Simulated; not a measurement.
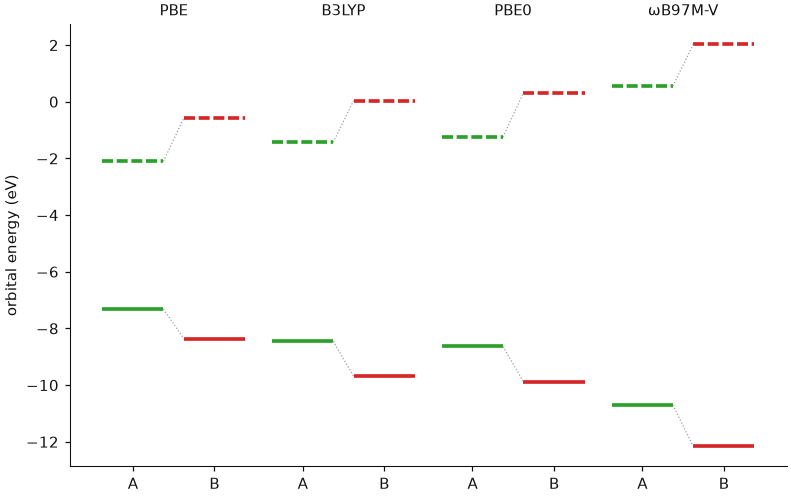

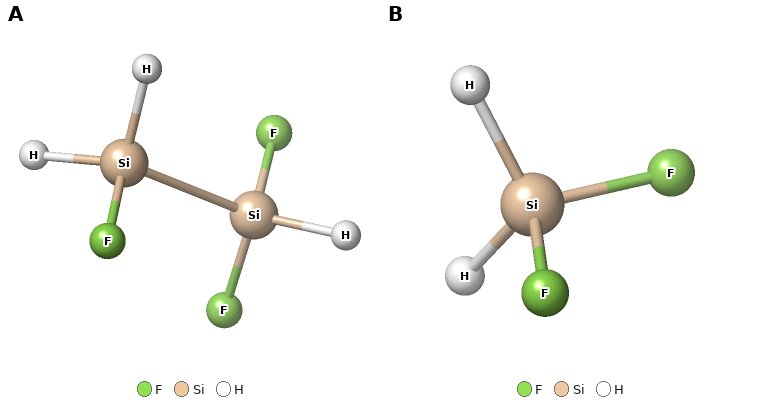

One change: A, Si₂H₃F₃ (SMILES F[SiH2][SiH](F)F), becomes B, SiH₂F₂ (SMILES F[SiH2]F). SiH₂F (bound through Si) on Si is replaced by H. HOMO (solid) and LUMO (dashed) computed in def2-TZVPP at PBE0-D4/def2-TZVP geometries, both minima by their frequencies, gas phase. Empty levels above zero depend strongly on the basis.

**What does the change do to HOMO and LUMO?**

PBE: the HOMO falls by 1.04 eV, the LUMO rises by 1.53 eV, and the separation goes from 5.22 to 7.78 eV. B3LYP: the HOMO falls by 1.24 eV, the LUMO rises by 1.47 eV, and the separation goes from 7.02 to 9.73 eV. PBE0: the HOMO falls by 1.24 eV, the LUMO rises by 1.55 eV, and the separation goes from 7.40 to 10.19 eV. ωB97M-V: the HOMO falls by 1.46 eV, the LUMO rises by 1.48 eV, and the separation goes from 11.26 to 14.19 eV.

**Do the functionals agree on the effect?**

They agree on the direction for both levels; the HOMO shift lies between −1.46 and −1.04 eV and the LUMO shift between 1.47 and 1.55 eV, while the separations themselves differ by up to 6.4 eV between functionals.

Known limits of this run: one conformer of each flexible molecule.
